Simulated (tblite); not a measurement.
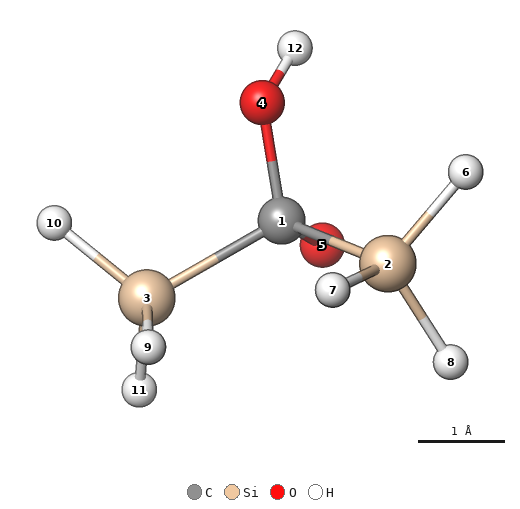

Fig. 1: The input geometry (ball-and-stick view, seen at a tilt; atoms are numbered from 1 in the order of the input). Bond lengths as drawn: C–O 1.37 to 1.40 Å, C–Si 1.84 to 1.86 Å, H–O 0.93 Å and H–Si 1.40 to 1.45 Å.

Run report: CH7O2Si2, geometry relaxation (part 1 of 2)

CH7O2Si2, multiplicity 2, computed with GFN2-xTB geometry optimisation, gas phase (tblite 0.8.0).

**Input file**
```
{"job": {"kind": "relax", "xc": "GFN2-xTB", "basis": "xTB"}, "charge": 0, "multiplicity": 2}
C     -0.342449     0.361372    -1.537867
Si    -1.278217     0.850627    -0.005876
Si     0.248291     1.879936    -2.397012
O      0.758015    -0.425347    -1.167637
O     -1.151027    -0.366115    -2.376813
H     -1.170039    -0.192448     0.953707
H     -0.754313     2.036751     0.528373
H     -2.672120     1.033435    -0.342857
H      0.146259     3.006012    -1.499658
H      1.572117     1.700877    -2.815370
H     -0.611991     2.125837    -3.519913
H      0.785911    -1.351908    -1.223585
```

The first line tells a small driver script what to run in tblite; the rest is the geometry in Å.

Hardware: 1 CPU thread, shared host.

Launched with:
```bash
OMP_NUM_THREADS=1 python <driver script> task.json out
```

**Log**
```
step      E/eV     max force
  0    -468.35454    5.865
  1    -468.90983    1.478
  2    -469.01747    0.899
  3    -469.08866    0.623
  4    -469.10528    0.545
  5    -469.12806    0.368
  6    -469.13991    0.290
  7    -469.14742    0.248
  8    -469.15497    0.297
  9    -469.16301    0.258
 10    -469.16974    0.185
 11    -469.17406    0.147
 12    -469.17633    0.172
 13    -469.17847    0.186
 14    -469.18192    0.191
 15    -469.18722    0.271
 16    -469.19401    0.282
 17    -469.20012    0.178
 18    -469.20369    0.131
 19    -469.20527    0.092
 20    -469.20714    0.142
 21    -469.21031    0.180
 22    -469.21423    0.182
 23    -469.21738    0.197
 24    -469.21939    0.162
 25    -469.22102    0.124
 26    -469.22267    0.126
 27    -469.22472    0.161
 28    -469.22679    0.173
 29    -469.22870    0.160
 30    -469.23073    0.149
 31    -469.23343    0.144
 32    -469.23652    0.156
 33    -469.23951    0.161
 34    -469.24299    0.193
 35    -469.24741    0.225
 36    -469.25210    0.203
 37    -469.25497    0.248
 38    -469.25843    0.151
 39    -469.26084    0.138
 40    -469.26491    0.147
 41    -469.26871    0.173
 42    -469.27312    0.174
 43    -469.27687    0.130
 44    -469.27986    0.119
 45    -469.28229    0.142
 46    -469.28450    0.147
 47    -469.28671    0.160
 48    -469.28910    0.128
 49    -469.29067    0.080
 50    -469.29148    0.082
 51    -469.29238    0.075
 52    -469.29319    0.093
 53    -469.29418    0.097
 54    -469.29494    0.059
 55    -469.29544    0.060
 56    -469.29583    0.057
 57    -469.29636    0.074
 58    -469.29716    0.083
 59    -469.29820    0.078
 60    -469.29920    0.089
 61    -469.30001    0.074
 62    -469.30077    0.071
 63    -469.30130    0.072
 64    -469.30166    0.045
 65    -469.30204    0.048
 66    -469.30265    0.072
 67    -469.30319    0.080
 68    -469.30367    0.046
 69    -469.30385    0.032
 70    -469.30393    0.030
 71    -469.30403    0.028
 72    -469.30423    0.038
 73    -469.30454    0.055
 74    -469.30488    0.057
 75    -469.30511    0.037
 76    -469.30525    0.031
 77    -469.30537    0.031
 78    -469.30553    0.040
 79    -469.30577    0.049
 80    -469.30611    0.059
 81    -469.30652    0.063
 82    -469.30694    0.052
 83    -469.30724    0.037
 84    -469.30737    0.028
 85    -469.30743    0.028
 86    -469.30749    0.024
 87    -469.30757    0.031
 88    -469.30772    0.046
 89    -469.30791    0.052
 90    -469.30816    0.044
 91    -469.30835    0.023
 92    -469.30845    0.019
 93    -469.30850    0.021
 94    -469.30855    0.021
 95    -469.30861    0.018
 96    -469.30869    0.024
 97    -469.30877    0.037
 98    -469.30884    0.040
 99    -469.30892    0.032
100    -469.30899    0.019
101    -469.30906    0.017
102    -469.30911    0.016
103    -469.30914    0.015
104    -469.30916    0.012
105    -469.30919    0.019
106    -469.30923    0.025
107    -469.30926    0.022
108    -469.30928    0.011
109    -469.30928    0.005
```

**Trajectory as extended XYZ (Å, eV, eV/Å), 29 frames, from step=0 to step=109**
```
12
Properties=species:S:1:pos:R:3:forces:R:3 step=0 energy=-468.35454
C    -0.3424    0.3614   -1.5379   -1.6680  -4.9230  -2.7160
Si   -1.2782    0.8506   -0.0059   -1.6660  -0.3500   0.6410
Si    0.2483    1.8799   -2.3970   -0.2940   1.5820  -0.9450
O     0.7580   -0.4253   -1.1676    1.6770   2.6810   1.3250
O    -1.1510   -0.3661   -2.3768    1.1990   2.0090   1.8540
H    -1.1700   -0.1924    0.9537    0.1730  -0.7660   0.5310
H    -0.7543    2.0368    0.5284    0.6260   1.1730   0.5890
H    -2.6721    1.0334   -0.3429   -0.2540   0.0820  -0.1920
H     0.1463    3.0060   -1.4997    0.0770   0.4250   0.2870
H     1.5721    1.7009   -2.8154    1.3880  -0.2920  -0.3550
H    -0.6120    2.1258   -3.5199   -0.3610   0.0540  -0.3740
H     0.7859   -1.3519   -1.2236   -0.8980  -1.6740  -0.6460
12
Properties=species:S:1:pos:R:3:forces:R:3 step=4 energy=-469.10528
C    -0.3591    0.2568   -1.5942   -0.0070   0.3260   0.0200
Si   -1.3282    0.8477    0.0387   -0.0580  -0.0370   0.1530
Si    0.2575    1.9345   -2.4340    0.0860   0.0040  -0.1560
O     0.8191   -0.3970   -1.1144   -0.3860   0.1630  -0.0350
O    -1.1517   -0.3730   -2.3595    0.3510  -0.3250   0.2610
H    -1.1615   -0.2413    0.9879   -0.0160  -0.1110   0.0680
H    -0.7277    2.0786    0.5550    0.0030  -0.0940   0.0710
H    -2.7111    1.0414   -0.3615   -0.0620   0.0250  -0.0390
H     0.1538    3.0391   -1.4800    0.1030   0.0590  -0.0640
H     1.6350    1.6878   -2.8317    0.0690   0.0140  -0.0370
H    -0.6439    2.1329   -3.5567   -0.0300   0.0470  -0.0680
H     0.7483   -1.3485   -1.2541   -0.0520  -0.0720  -0.1750
12
Properties=species:S:1:pos:R:3:forces:R:3 step=8 energy=-469.15497
C    -0.3611    0.2862   -1.5958   -0.0060  -0.1470   0.0680
Si   -1.3504    0.8393    0.0702    0.0380  -0.0550  -0.0790
Si    0.2709    1.9470   -2.4639   -0.0220  -0.0870   0.0180
O     0.7879   -0.3797   -1.0928    0.1960   0.0360   0.2210
O    -1.1117   -0.4307   -2.3212   -0.1560   0.0730  -0.0110
H    -1.1659   -0.2680    1.0034   -0.0650  -0.0040  -0.0340
H    -0.7240    2.0638    0.5750   -0.0260  -0.1060   0.0620
H    -2.7245    1.0463   -0.3678    0.0070  -0.0050   0.0400
H     0.1778    3.0502   -1.4976    0.0880  -0.0230  -0.1230
H     1.6568    1.6894   -2.8437   -0.0450   0.0250  -0.0500
H    -0.6510    2.1443   -3.5757    0.0550   0.0350  -0.0270
H     0.7257   -1.3291   -1.2946   -0.0640   0.2570  -0.0830
12
Properties=species:S:1:pos:R:3:forces:R:3 step=12 energy=-469.17633
C    -0.3639    0.2894   -1.5777   -0.0300   0.0670   0.0370
Si   -1.3548    0.8237    0.0686   -0.0310   0.0130   0.0230
Si    0.2706    1.9316   -2.4753   -0.0110  -0.0070  -0.0030
O     0.7890   -0.3563   -1.0505   -0.0610   0.0460  -0.0470
O    -1.1092   -0.4463   -2.2957    0.0030   0.0570   0.0130
H    -1.1836   -0.2819    1.0017   -0.0570  -0.0760  -0.0220
H    -0.7283    2.0310    0.5984    0.0330   0.0010   0.0640
H    -2.7261    1.0472   -0.3611   -0.0480  -0.0040   0.0030
H     0.2095    3.0498   -1.5338    0.0360   0.0360   0.0080
H     1.6558    1.6944   -2.8613    0.0020  -0.0640  -0.0660
H    -0.6400    2.1562   -3.5885    0.0020  -0.0220  -0.0490
H     0.7115   -1.2798   -1.3292    0.1610  -0.0480   0.0400
12
Properties=species:S:1:pos:R:3:forces:R:3 step=16 energy=-469.19401
C    -0.3812    0.3098   -1.5475    0.0070  -0.0030  -0.1140
Si   -1.3742    0.8162    0.0838   -0.1330   0.0260   0.1900
Si    0.2694    1.9201   -2.4907    0.0690   0.2630  -0.0740
O     0.7800   -0.3214   -1.0250    0.1120  -0.0300   0.0030
O    -1.1186   -0.4275   -2.2731   -0.0170  -0.0320  -0.0400
H    -1.2306   -0.3314    0.9863   -0.0660   0.0830  -0.1130
H    -0.7170    1.9989    0.6528   -0.0600  -0.1050  -0.0050
H    -2.7527    1.0469   -0.3528    0.1370   0.0130   0.0650
H     0.2572    3.0662   -1.5640    0.0020  -0.1380  -0.0900
H     1.6509    1.6650   -2.9106   -0.1380  -0.0790   0.0130
H    -0.6283    2.1548   -3.6241    0.0600  -0.0670   0.1270
H     0.7756   -1.2386   -1.3396    0.0270   0.0680   0.0380
12
Properties=species:S:1:pos:R:3:forces:R:3 step=20 energy=-469.20714
C    -0.3898    0.3270   -1.5376    0.0290   0.0420  -0.0230
Si   -1.3968    0.8103    0.1087    0.0710  -0.0260  -0.1200
Si    0.2751    1.9296   -2.5090   -0.0290  -0.0850   0.0400
O     0.7838   -0.2878   -1.0045   -0.0080   0.0860  -0.0580
O    -1.1233   -0.4177   -2.2575    0.0810  -0.0300  -0.0090
H    -1.2791   -0.3642    0.9624   -0.0340  -0.0500   0.0180
H    -0.7173    1.9590    0.6997   -0.0100   0.0240   0.0510
H    -2.7607    1.0525   -0.3369   -0.0250   0.0710   0.0180
H     0.2969    3.0679   -1.5963   -0.0080   0.0530   0.0660
H     1.6318    1.6285   -2.9498    0.0330  -0.0880  -0.0130
H    -0.6157    2.1468   -3.6388   -0.0790  -0.0060   0.0020
H     0.8255   -1.1928   -1.3448   -0.0210   0.0090   0.0270
12
Properties=species:S:1:pos:R:3:forces:R:3 step=24 energy=-469.21939
C    -0.3859    0.3534   -1.5445   -0.0810  -0.0240   0.1380
Si   -1.4019    0.7962    0.1074   -0.0390   0.0110   0.0000
Si    0.2791    1.9293   -2.5220   -0.0190   0.0240  -0.0370
O     0.8023   -0.2225   -1.0004    0.0300   0.0100  -0.0070
O    -1.1007   -0.4218   -2.2512    0.0790  -0.0250  -0.0310
H    -1.3494   -0.4092    0.9318    0.0280  -0.0010  -0.0620
H    -0.7283    1.9130    0.7679    0.0260  -0.0230  -0.0140
H    -2.7677    1.0896   -0.3083    0.0200   0.0550  -0.0410
H     0.3370    3.0772   -1.6142    0.0200  -0.0480  -0.0220
H     1.6090    1.5493   -2.9934   -0.0040   0.0110   0.0160
H    -0.6304    2.1318   -3.6417   -0.0640   0.0500   0.0210
H     0.8674   -1.1271   -1.3360    0.0040  -0.0400   0.0390
12
Properties=species:S:1:pos:R:3:forces:R:3 step=28 energy=-469.22679
C    -0.3956    0.3552   -1.5223    0.1220  -0.0480  -0.1120
Si   -1.4103    0.7940    0.1050   -0.0150   0.0260   0.0560
Si    0.2739    1.9287   -2.5342   -0.0260  -0.0700   0.0160
O     0.8191   -0.1920   -1.0018   -0.0250  -0.0320   0.0860
O    -1.0663   -0.4322   -2.2589   -0.0210   0.0140  -0.0080
H    -1.3716   -0.4286    0.9030    0.0000  -0.0090  -0.0240
H    -0.7269    1.8883    0.7922    0.0330  -0.0160  -0.0150
H    -2.7663    1.1261   -0.3081   -0.0210   0.0420  -0.0490
H     0.3571    3.0697   -1.6227    0.0220  -0.0190  -0.0050
H     1.5963    1.5159   -3.0052   -0.0680   0.0380  -0.0030
H    -0.6597    2.1393   -3.6332   -0.0320   0.0340   0.0290
H     0.8808   -1.1054   -1.3184    0.0300   0.0410   0.0290
12
Properties=species:S:1:pos:R:3:forces:R:3 step=32 energy=-469.23652
C    -0.3873    0.3685   -1.5029   -0.0710   0.0930  -0.0010
Si   -1.4402    0.7864    0.1175    0.0410  -0.0310  -0.1480
Si    0.2543    1.9073   -2.5589   -0.0380   0.1000   0.0270
O     0.8396   -0.1156   -0.9542   -0.0860  -0.0460   0.0870
O    -1.0128   -0.4400   -2.2573    0.0300  -0.0740   0.0470
H    -1.4560   -0.4921    0.8246   -0.0360   0.0260   0.0050
H    -0.7147    1.8031    0.8732    0.0300   0.0040  -0.0150
H    -2.7727    1.2092   -0.3069    0.0660  -0.0040  -0.0150
H     0.4362    3.0515   -1.6693    0.0080   0.0050   0.0400
H     1.5379    1.4383   -3.0653    0.0250   0.0070  -0.0870
H    -0.7113    2.1582   -3.6203   -0.0430   0.0010   0.0360
H     0.9575   -1.0157   -1.2847    0.0740  -0.0800   0.0230
12
Properties=species:S:1:pos:R:3:forces:R:3 step=36 energy=-469.25210
C    -0.3702    0.3613   -1.5109    0.0350  -0.1920   0.0560
Si   -1.4394    0.7910    0.0781    0.0240   0.0300   0.0730
Si    0.2168    1.9059   -2.5598    0.1290   0.0190  -0.0690
O     0.8300   -0.1084   -0.8897    0.0580   0.0810   0.0470
O    -0.9459   -0.4759   -2.2717   -0.1010  -0.0540  -0.0650
H    -1.4934   -0.4995    0.7560   -0.0960  -0.0040   0.0230
H    -0.6848    1.7566    0.8762    0.0100  -0.0170  -0.0650
H    -2.7408    1.2982   -0.3457    0.0200  -0.0340  -0.0280
H     0.4727    3.0202   -1.6614    0.0090   0.1240   0.1180
H     1.4802    1.4176   -3.1052   -0.0300   0.0360  -0.1370
H    -0.8045    2.1954   -3.5573   -0.0080  -0.0270   0.0290
H     1.0098   -1.0034   -1.2131   -0.0510   0.0360   0.0170
12
Properties=species:S:1:pos:R:3:forces:R:3 step=40 energy=-469.26491
C    -0.3636    0.3457   -1.5086   -0.0610   0.1330   0.0090
Si   -1.4404    0.7881    0.0721   -0.0630  -0.0210  -0.0240
Si    0.2197    1.9116   -2.5644   -0.0590  -0.0020   0.1010
O     0.8322   -0.0836   -0.8528    0.0230   0.0310  -0.0640
O    -0.9257   -0.4938   -2.2751    0.1040  -0.0430   0.0400
H    -1.5570   -0.5135    0.7189   -0.0710  -0.0050   0.0480
H    -0.6689    1.7166    0.8880    0.0550   0.0300  -0.0110
H    -2.7230    1.3353   -0.3591    0.0040  -0.0180  -0.0250
H     0.5064    3.0234   -1.6530   -0.0030  -0.0750  -0.0460
H     1.4398    1.3964   -3.1739    0.0250   0.0550  -0.1020
H    -0.8419    2.2009   -3.5248    0.0500  -0.0050   0.0740
H     1.0527   -0.9681   -1.1719   -0.0050  -0.0820   0.0000
12
Properties=species:S:1:pos:R:3:forces:R:3 step=44 energy=-469.27986
C    -0.3480    0.3340   -1.4991    0.1050  -0.0220   0.0100
Si   -1.4578    0.7800    0.0511   -0.0100   0.0240  -0.0550
Si    0.2013    1.8980   -2.5553   -0.0230   0.0020  -0.1100
O     0.8426   -0.0281   -0.7878    0.0970   0.0360  -0.0130
O    -0.8225   -0.5499   -2.2720   -0.0210   0.0180   0.0180
H    -1.6941   -0.5308    0.6364   -0.0650  -0.0430   0.0900
H    -0.6230    1.6246    0.8958   -0.0040   0.0230   0.0170
H    -2.6752    1.4360   -0.4070   -0.0790   0.0090  -0.0130
H     0.5800    2.9856   -1.6579    0.0390  -0.0310   0.0330
H     1.3380    1.3844   -3.3181   -0.0170   0.0530   0.0140
H    -0.9286    2.2330   -3.4141   -0.0110   0.0060   0.0230
H     1.1177   -0.9078   -1.0765   -0.0110  -0.0750  -0.0140
12
Properties=species:S:1:pos:R:3:forces:R:3 step=48 energy=-469.28910
C    -0.3184    0.3089   -1.5119    0.0050   0.0660   0.0110
Si   -1.4520    0.7886    0.0258    0.0170  -0.0380   0.0230
Si    0.1966    1.9031   -2.5454    0.0230  -0.0020   0.0710
O     0.8684   -0.0566   -0.8048    0.0420  -0.0880  -0.0320
O    -0.8030   -0.5739   -2.2793   -0.0240  -0.0020   0.0330
H    -1.7053   -0.4991    0.6735   -0.0150   0.0870  -0.0140
H    -0.6035    1.6591    0.8366   -0.0550  -0.0230   0.0060
H    -2.6705    1.4387   -0.4468   -0.0140  -0.0300  -0.0110
H     0.5603    2.9662   -1.6105    0.0500  -0.0280   0.0020
H     1.3333    1.4500   -3.3372    0.0310   0.0100  -0.0290
H    -0.9565    2.2438   -3.3589   -0.1010   0.0290  -0.0730
H     1.0812   -0.9696   -1.0456    0.0400   0.0190   0.0130
```

The GFN2-xTB geometry optimisation behind this (12 atoms in its input) took 2.1 s of wall time on one thread of Arm Neoverse V1. The machine was shared with other jobs.
